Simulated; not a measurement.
Geometry relaxation of Si2H5Cl

Si2H5Cl, computed with HF/6-31G*, RHF.

The geometry comes from this level: PBE0-D4/def2-TZVP. Figures and captions count atoms from 1; the log counts them from 0 in places.

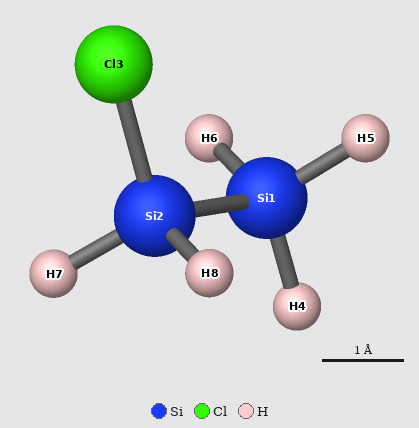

Figure 1. The starting structure (ball-and-stick view, seen at an oblique angle; atoms are numbered from 1 in the order of the input). Bond lengths as drawn: Cl–Si 2.06 Å, H–Si 1.48 to 1.49 Å and Si–Si 2.34 Å.

## The input
```yaml
crystal:
  periodic: [false, false, false]
  atoms:
    - {symbol: Si, position_ang: [-0.706500, 0.881800, -0.390300]}
    - {symbol: Si, position_ang: [0.573400, -0.938800, 0.325900]}
    - {symbol: Cl, position_ang: [2.431600, -0.252900, 0.908000]}
    - {symbol: H, position_ang: [-2.053000, 0.410100, -0.813000]}
    - {symbol: H, position_ang: [-0.034300, 1.540700, -1.540000]}
    - {symbol: H, position_ang: [-0.854500, 1.855700, 0.722100]}
    - {symbol: H, position_ang: [-0.041800, -1.622800, 1.491400]}
    - {symbol: H, position_ang: [0.777200, -1.930900, -0.759900]}
basis:
  gaussian:
    orbitals: "6-31G*"
total_charge: 0
hamiltonian:
  xc: hf
relax:
  f_tol: 0.002
output:
  orbitals: {seedname: orbitals}
```

Machine: 1 thread of Arm Neoverse V1, 24 GiB of memory available, shared host.

Launch command:
```bash
dft run in.yaml --threads 1 --pin off --max-ram 3480MiB --events-out events.jsonl --progress --plain --runs-dir runs
```

## Output
```
The last accepted step is kept in runs//last_step.txt (removed where the run ends without a failure and the disk answers)
Functional definition: HF
  name "HF"
  exchange = exact_x
  correlation = 0
704 factors; integrals over basis functions are off by at most 6.3e-4 eV
mean field evaluation 1: about -28305.7495 eV, gradient 1.5e1 eV
mean field evaluation 2: about -28305.8059 eV, gradient 1.5e1 eV
mean field evaluation 4: about -28306.9528 eV, gradient 1.7e0 eV
mean field evaluation 8: about -28306.9689 eV, gradient 2.0e-4 eV
mean field -28306.96889518 eV, -1040.2619197452 hartree, gradient 9.4e-6 eV, S^2 0.000000; 0 other end points of the search recorded, 0 dependent functions left out
the calculation of the forces begins
reference -28306.96889518 eV, -1040.2619197452 hartree; 25, 25 occupied and 42, 42 virtual orbitals, 704 factors
relax step   1: F+E_penalty+E_count = -28306.96889518 eV  Δ(F+E_penalty+E_count) = +0.000e0 eV  max|allowed force component| = 4.359e-1 eV/Å  Δτ_max = 0.0000 Å  (29 SCF iters, accepted)
these checks for a lower state are left out or cut short: starts, cluster_reference, orbital_swaps, neighbouring_geometries, increment
704 factors; integrals over basis functions are off by at most 6.3e-4 eV
mean field evaluation 16: about -28306.9792 eV, gradient 1.1e-3 eV
mean field -28306.97921974 eV, -1040.2622991660 hartree, gradient 2.2e-5 eV, S^2 0.000000; 0 other end points of the search recorded, 0 dependent functions left out
the calculation of the forces begins
reference -28306.97921974 eV, -1040.2622991660 hartree; 25, 25 occupied and 42, 42 virtual orbitals, 704 factors
relax step   2: F+E_penalty+E_count = -28306.97921974 eV  Δ(F+E_penalty+E_count) = -1.032e-2 eV  max|allowed force component| = 1.104e-1 eV/Å  Δτ_max = 0.0382 Å  (29 SCF iters, accepted)
these checks for a lower state are left out or cut short: starts, cluster_reference, orbital_swaps, neighbouring_geometries, increment
704 factors; integrals over basis functions are off by at most 6.2e-4 eV
mean field -28306.97996190 eV, -1040.2623264396 hartree, gradient 2.2e-5 eV, S^2 0.000000; 0 other end points of the search recorded, 0 dependent functions left out
the calculation of the forces begins
reference -28306.97996190 eV, -1040.2623264396 hartree; 25, 25 occupied and 42, 42 virtual orbitals, 704 factors
relax step   3: F+E_penalty+E_count = -28306.97996190 eV  Δ(F+E_penalty+E_count) = -7.422e-4 eV  max|allowed force component| = 4.733e-2 eV/Å  Δτ_max = 0.0179 Å  (24 SCF iters, accepted)
these checks for a lower state are left out or cut short: starts, cluster_reference, orbital_swaps, neighbouring_geometries, increment
704 factors; integrals over basis functions are off by at most 6.2e-4 eV
mean field -28306.98006199 eV, -1040.2623301178 hartree, gradient 1.4e-5 eV, S^2 0.000000; 0 other end points of the search recorded, 0 dependent functions left out
the calculation of the forces begins
reference -28306.98006199 eV, -1040.2623301178 hartree; 25, 25 occupied and 42, 42 virtual orbitals, 704 factors
relax step   4: F+E_penalty+E_count = -28306.98006199 eV  Δ(F+E_penalty+E_count) = -1.001e-4 eV  max|allowed force component| = 8.151e-3 eV/Å  Δτ_max = 0.0036 Å  (23 SCF iters, accepted)
these checks for a lower state are left out or cut short: starts, cluster_reference, orbital_swaps, neighbouring_geometries, increment
704 factors; integrals over basis functions are off by at most 6.2e-4 eV
mean field evaluation 32: about -28306.9800 eV, gradient 1.4e-1 eV
mean field -28306.98009288 eV, -1040.2623312530 hartree, gradient 2.4e-5 eV, S^2 0.000000; 0 other end points of the search recorded, 0 dependent functions left out
the calculation of the forces begins
reference -28306.98009288 eV, -1040.2623312530 hartree; 25, 25 occupied and 42, 42 virtual orbitals, 704 factors
relax step   5: F+E_penalty+E_count = -28306.98009288 eV  Δ(F+E_penalty+E_count) = -3.089e-5 eV  max|allowed force component| = 2.114e-3 eV/Å  Δτ_max = 0.0049 Å  (23 SCF iters, accepted)
these checks for a lower state are left out or cut short: starts, cluster_reference, orbital_swaps, neighbouring_geometries, increment
704 factors; integrals over basis functions are off by at most 6.2e-4 eV
mean field -28306.98009457 eV, -1040.2623313152 hartree, gradient 5.9e-5 eV, S^2 0.000000; 0 other end points of the search recorded, 0 dependent functions left out
the calculation of the forces begins
reference -28306.98009457 eV, -1040.2623313152 hartree; 25, 25 occupied and 42, 42 virtual orbitals, 704 factors
relax step   6: F+E_penalty+E_count = -28306.98009457 eV  Δ(F+E_penalty+E_count) = -1.692e-6 eV  max|allowed force component| = 4.829e-4 eV/Å  Δτ_max = 0.0012 Å  (19 SCF iters, accepted)
```

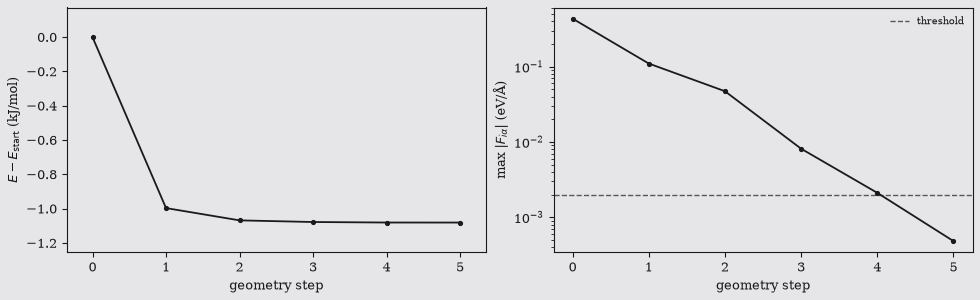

Figure 2. Progress of the relaxation, step by step (the first geometry is step 0 here and step 1 in the log).

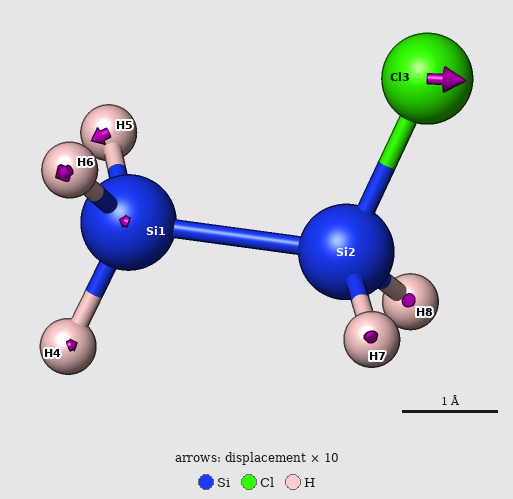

Figure 3. The starting structure with the displacements as pink arrows, magnified 10 times (ball-and-stick view, seen at a tilt). The two geometries are laid on each other by the best rigid fit. After 5 geometry steps the energy has fallen by 1.08 kJ/mol. Largest force component: 0.44 eV/Å at the start, 0.00048 eV/Å at the end. The atom that moves furthest after the best rigid fit is Cl3 (0.043 Å). By element the largest moves are Cl 0.043 Å, H 0.022 Å, Si 0.011 Å. Distances before and after: Si2–Cl3 2.065 → 2.082 Å, Si2–H7 1.485 → 1.472 Å, Si1–Si2 2.338 → 2.349 Å, Si1–H4 1.488 → 1.478 Å. (Atoms are counted from 1 in the order of the input.)

```
704 factors; integrals over basis functions are off by at most 6.2e-4 eV
mean field -28306.98009457 eV, -1040.2623313152 hartree, gradient 5.9e-5 eV, S^2 0.000000; 1 other end points of the search recorded, 0 dependent functions left out
the calculation of the forces begins
reference -28306.98009457 eV, -1040.2623313152 hartree; 25, 25 occupied and 42, 42 virtual orbitals, 704 factors
Total energy: -28306.98009457 eV, -1040.2623313152 hartree
Atom 0 at    -0.710919     0.891373    -0.393484 Å, force     0.000071     0.000246    -0.000015 eV/Å
Atom 1 at     0.573462    -0.939330     0.325806 Å, force     0.000251    -0.000483     0.000141 eV/Å
Atom 2 at     2.457665    -0.283864     0.920841 Å, force    -0.000391    -0.000250    -0.000135 eV/Å
Atom 3 at    -2.043282     0.405525    -0.809725 Å, force    -0.000022    -0.000107    -0.000047 eV/Å
Atom 4 at    -0.054409     1.548940    -1.539301 Å, force    -0.000021     0.000148    -0.000134 eV/Å
Atom 5 at    -0.869809     1.859832     0.707938 Å, force    -0.000162     0.000125     0.000088 eV/Å
Atom 6 at    -0.036191    -1.616103     1.481992 Å, force     0.000209     0.000179    -0.000031 eV/Å
Atom 7 at     0.775584    -1.923475    -0.749866 Å, force     0.000065     0.000142     0.000134 eV/Å
Dipole moment:    -0.425344    -0.072311    -0.144739 e Å
```

## Trajectory as extended XYZ (Å, eV, eV/Å), 6 frames, from step=1 to step=6
```
8
Properties=species:S:1:pos:R:3:forces:R:3 step=1 energy=-28306.96890
Si   -0.7065    0.8818   -0.3903   -0.1740   0.2525  -0.0986
Si    0.5734   -0.9388    0.3259   -0.3090  -0.4359  -0.0532
Cl    2.4316   -0.2529    0.9080    0.2965   0.0618   0.0995
H    -2.0530    0.4101   -0.8130    0.1835   0.0673   0.0574
H    -0.0343    1.5407   -1.5400   -0.1094  -0.0842   0.1579
H    -0.8545    1.8557    0.7221    0.0077  -0.1303  -0.1648
H    -0.0418   -1.6228    1.4914    0.1250   0.1075  -0.1994
H     0.7772   -1.9309   -0.7599   -0.0203   0.1614   0.2012
8
Properties=species:S:1:pos:R:3:forces:R:3 step=2 energy=-28306.97922
Si   -0.7148    0.8887   -0.3944   -0.0107   0.0835  -0.0158
Si    0.5736   -0.9401    0.3260   -0.0163  -0.1104   0.0086
Cl    2.4558   -0.2798    0.9204    0.0005   0.0164  -0.0021
H    -2.0540    0.4208   -0.8149    0.0425  -0.0210   0.0183
H    -0.0536    1.5487   -1.5388   -0.0125  -0.0296   0.0283
H    -0.8678    1.8608    0.7075    0.0056  -0.0367  -0.0212
H    -0.0293   -1.6252    1.4840    0.0052   0.0453  -0.0352
H     0.7821   -1.9310   -0.7456   -0.0143   0.0524   0.0190
8
Properties=species:S:1:pos:R:3:forces:R:3 step=3 energy=-28306.97996
Si   -0.7110    0.8914   -0.3934    0.0141  -0.0294   0.0089
Si    0.5711   -0.9421    0.3253    0.0122   0.0473  -0.0022
Cl    2.4532   -0.2756    0.9188   -0.0088  -0.0174  -0.0009
H    -2.0435    0.4075   -0.8093   -0.0134   0.0052  -0.0056
H    -0.0512    1.5465   -1.5384   -0.0020   0.0055  -0.0053
H    -0.8659    1.8585    0.7093   -0.0044   0.0062   0.0016
H    -0.0366   -1.6184    1.4822   -0.0004  -0.0080   0.0060
H     0.7760   -1.9249   -0.7503    0.0027  -0.0094  -0.0025
8
Properties=species:S:1:pos:R:3:forces:R:3 step=4 energy=-28306.98006
Si   -0.7118    0.8905   -0.3936    0.0058  -0.0012   0.0021
Si    0.5722   -0.9408    0.3255    0.0042   0.0082   0.0003
Cl    2.4547   -0.2787    0.9198   -0.0028  -0.0048  -0.0004
H    -2.0457    0.4098   -0.8104   -0.0012  -0.0031  -0.0001
H    -0.0524    1.5467   -1.5386   -0.0016   0.0014  -0.0018
H    -0.8669    1.8585    0.7087   -0.0024   0.0015   0.0001
H    -0.0352   -1.6183    1.4823   -0.0014  -0.0007   0.0009
H     0.7772   -1.9248   -0.7495   -0.0006  -0.0012  -0.0012
8
Properties=species:S:1:pos:R:3:forces:R:3 step=5 energy=-28306.98009
Si   -0.7109    0.8912   -0.3935   -0.0021  -0.0001  -0.0007
Si    0.5733   -0.9397    0.3258   -0.0009   0.0013  -0.0004
Cl    2.4570   -0.2830    0.9210    0.0014  -0.0006   0.0006
H    -2.0438    0.4064   -0.8095    0.0008  -0.0010   0.0003
H    -0.0544    1.5485   -1.5394    0.0009   0.0002  -0.0008
H    -0.8691    1.8598    0.7078    0.0001   0.0004   0.0011
H    -0.0361   -1.6167    1.4819    0.0001  -0.0001  -0.0002
H     0.7762   -1.9236   -0.7499   -0.0002  -0.0002   0.0002
8
Properties=species:S:1:pos:R:3:forces:R:3 step=6 energy=-28306.98009
Si   -0.7109    0.8914   -0.3935    0.0001   0.0002   0.0000
Si    0.5735   -0.9393    0.3258    0.0003  -0.0005   0.0001
Cl    2.4577   -0.2839    0.9208   -0.0004  -0.0003  -0.0001
H    -2.0433    0.4055   -0.8097    0.0000  -0.0001   0.0000
H    -0.0544    1.5489   -1.5393    0.0000   0.0001  -0.0001
H    -0.8698    1.8598    0.7079   -0.0002   0.0001   0.0001
H    -0.0362   -1.6161    1.4820    0.0002   0.0002   0.0000
H     0.7756   -1.9235   -0.7499    0.0001   0.0001   0.0001
```

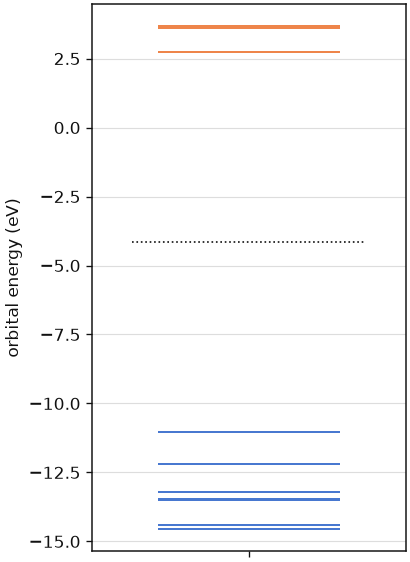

Figure 4. Orbital energies near the frontier; the dotted line parts filled from empty levels, and levels within 0.02 eV of each other stand side by side. Highest filled −11.02 eV, lowest empty 2.74 eV, 13.76 eV apart.

## Key numbers

```csv
quantity,value
outcome,converged
total energy,−1040.262331 hartree
basis functions,67
largest force,0.001 eV/Å
SCF solution under orbital rotations,stable
HOMO,−11.02 eV
LUMO,2.74 eV
dipole moment,2.19 D
wall time,8.4 s
peak memory,0.12 GiB
```
